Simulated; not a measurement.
# H7NOSi2: what the fields show

| atom | x (Å) | y (Å) | z (Å) |
| --- | --- | --- | --- |
| Si | -0.1163 | 0.2431 | -0.3511 |
| O | -0.9155 | 0.3963 | 1.1719 |
| Si | -1.2532 | -0.4068 | 2.6571 |
| H | -1.7077 | -1.8412 | 2.4246 |
| H | -0.0281 | -0.4417 | 3.5543 |
| H | -2.3568 | 0.3547 | 3.3553 |
| N | 1.5748 | -0.2495 | -0.3022 |
| H | 1.8603 | -1.2226 | -0.3621 |
| H | 2.3310 | 0.3939 | -0.0865 |
| H | -0.1955 | 1.6213 | -0.9544 |
| H | -0.8231 | -0.8281 | -1.1576 |

The calculation used RKS PBE-D4/6-31G.

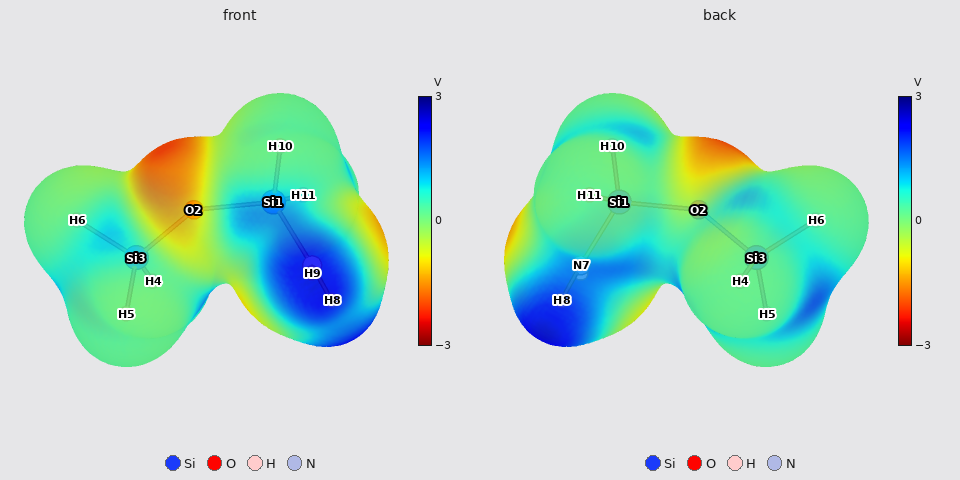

Figure 1. The molecular electrostatic potential painted on the density surface at 0.004 e/bohr³, seen from the front and from behind; the colour scale runs from red (negative) to blue (positive).

**Where is the surface potential most negative and most positive?**

The most negative region (about −2.0 V) lies over O2, the most positive (about +2.4 V) over H8 and H9. O2 is a likely acceptor of a hydrogen bond.

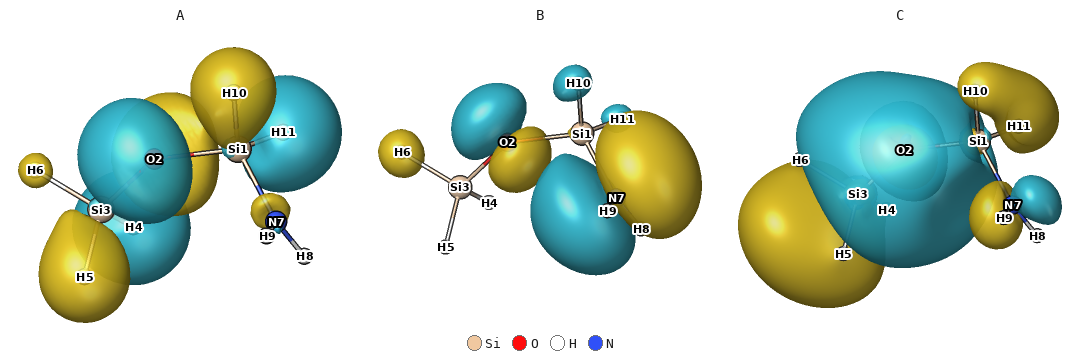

Figure 2. Three frontier orbitals at ±0.06 Å⁻³ᐟ² (yellow and cyan are the two phases), in no order.

**Order the three orbitals by energy and name them.**

A is the HOMO−1 (−6.41 eV). It lies mainly on O2 (about 60 %), H4 (about 10 %) and H11 (about 10 %). B is the HOMO (−5.77 eV). It lies mainly on N7 (about 65 %) and O2 (about 10 %); largely a lone pair of N7. C is the LUMO (−0.42 eV). Its weight (Hirshfeld) is mainly on Si3 (about 45 %), O2 (about 15 %) and Si1 (about 15 %).

**What is the HOMO–LUMO gap?**

5.35 eV between the orbital energies.

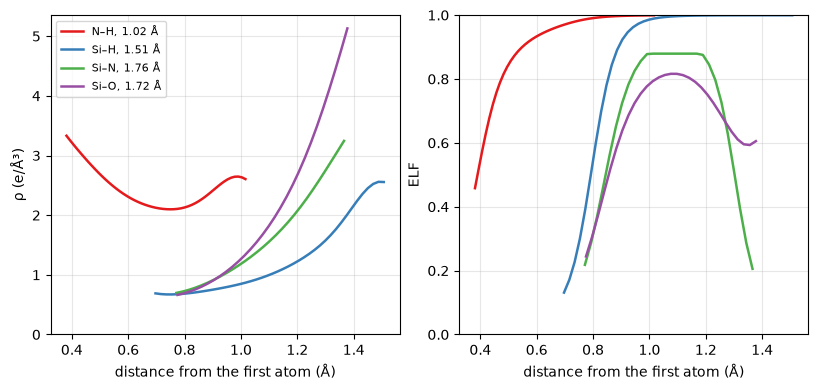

Figure 3. Electron density and ELF along straight lines between neighbouring atoms. The curves leave out the atomic cores.

**What can be read from the curves?**

N–H (1.02 Å): ρ at the midpoint is about 2.6 e/Å³; the ELF climbs to about 1 towards the hydrogen, as it does in any bond to H: an ordinary covalent bond to hydrogen.
Si–H (1.51 Å): ρ at the midpoint is about 0.67 e/Å³; the ELF climbs to about 1 towards the hydrogen.
Si–N (1.76 Å): the density is about 0.87 e/Å³ at the midpoint; the ELF peaks at about 0.90 between the atoms (a shared but strongly polarised pair).
Si–O (1.72 Å): ρ is about 0.8 e/Å³ halfway; the ELF peaks at about 0.80 between the atoms: a polar covalent bond.

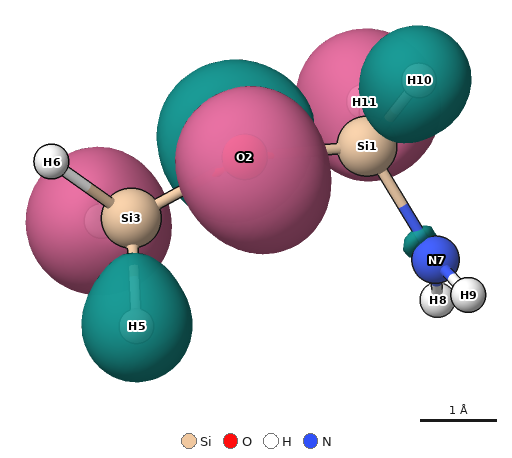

Figure 4. The HOMO−1 at ±0.08 Å⁻³ᐟ² (teal and pink are the two phases), seen across its widest extent.

**Describe this orbital and give its energy.**

It lies mainly on O2 (about 60 %), H4 (about 10 %) and H11 (about 10 %). Its energy is −6.41 eV.

Run time: the PBE-D4/6-31G relaxation behind this (11 atoms in its input) took 78 s on one thread of Arm Neoverse V1, with a peak memory of 0.14 GiB. Command: `dft run input.yaml --threads 1 --pin off --max-ram 2048MiB --backend cpu --events-out ev --progress --plain --runs-dir out`. The host was shared with other jobs. The program was a development build.
